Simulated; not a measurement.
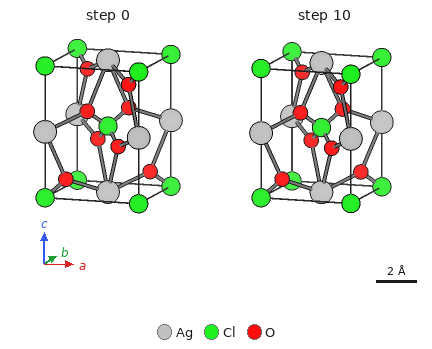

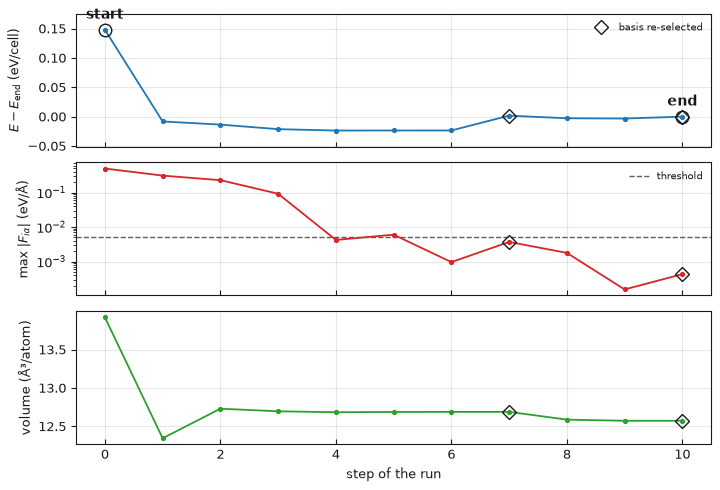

First and last geometry of a relaxation of solid AgClO4 (set up in I-42m), with the history of the run. A ball-and-stick model of the conventional cell (2 times the calculation's cell), seen slightly off an axis. Lengths and directions refer to the drawn axes.

These are results of DFT LDA, scalar-relativistic, plane waves, PAW, not measurements. Settings: plane-wave cutoff 420 eV; k-point mesh 6 × 6 × 6; occupations gaussian; smearing width 0.02 eV; no spin polarisation; cell and atoms relaxed; force threshold 0.005 eV/Å; at most 80 steps.

Question: Did the run converge, and what did it change?

Answer: It converged. The largest moves relative to the cell, 0.062 Å, are those of O atoms. Ag and Cl stay in place. Cell: a = b 4.976 → 4.776 Å (−4.0 %), c 6.746 → 6.615 Å (−1.9 %). Volume −9.7 %. Among the contacts that change: Ag–O 2.504 → 2.362 Å, Ag–O 2.779 → 2.720 Å, Cl–O 1.440 → 1.452 Å. Among the angles between lasting bonds that change: O–Ag–O 140.3° → 137.6°. The space group stays I-42m (No. 121). Over 8 accepted moves (10 points after the start) the energy falls by 0.148 eV per cell of the calculation. Largest force component: 0.5 eV/Å at the start, 0.00043 eV/Å at the end. The pressure goes from −1.37 to −0.04 GPa. At 2 points the geometry stayed and the basis and grid were re-selected for the new cell (energy shift of 25.2 meV per cell of the calculation at most each time).

Time and hardware: the LDA cell relaxation behind this (6 atoms in its input) needed 81 s on 2 threads of Intel Xeon at 2.5 GHz (Skylake/Cascade Lake), with a peak memory of 0.39 GiB. Launch command: `dft run input.yaml --threads 2 --pin off --max-ram 6144MiB --backend cpu --events-out ev --progress --plain --runs-dir out`. The host was shared, so the time is rough. The program was a development build.
